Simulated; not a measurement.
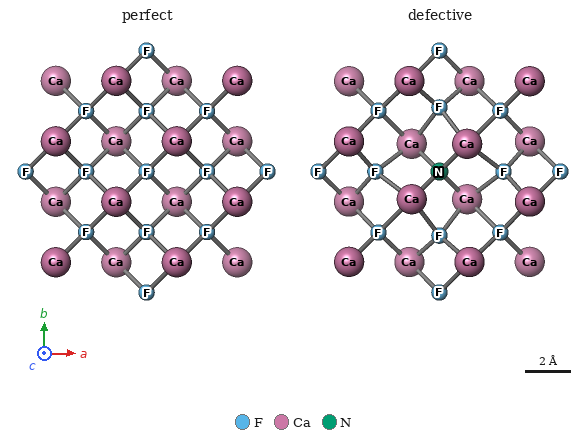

Left: perfect CaF₂. Right: the same region with one point defect, after relaxing the atoms in a supercell of 96 sites. A ball-and-stick model of the atoms within 6.0 Å of one point, in a slice 5.0 Å thick across the line of sight, seen along the c axis.

All numbers below come from DFT, PBEsol, PAW, plane waves. Settings: plane-wave cutoff 420 eV; k-point mesh 1 × 1 × 1; mesh shifted by (0.25, 0.25, 0.25); no spin polarisation. Fermi-Dirac smearing of 0.01 eV. A uniform background neutralises the charged cell. The axes drawn are those of the host's conventional cell.

Q: What kind of defect was made?

A: A fluorine atom is replaced by nitrogen.

The charge state of the cell is −2.

Q: What does the relaxation do around it?

A: In the host the F atom has 4 Ca at 2.35 Å, 6 F at 2.71 Å; the N atom ends with 4 Ca at 2.15 Å. Of the host's atoms, a calcium atom moves furthest from its site, by 0.20 Å.

Limits of the set-up: the cell is charged, on a uniform background, and energies carry no finite-size correction.

Cost: the run behind this (96 atoms in its input, 3 SCF iterations) needed 4.5 s of wall time on one NVIDIA GB200 GPU, with 8 threads of Arm Neoverse V2. The machine was shared, and the program was a development build.
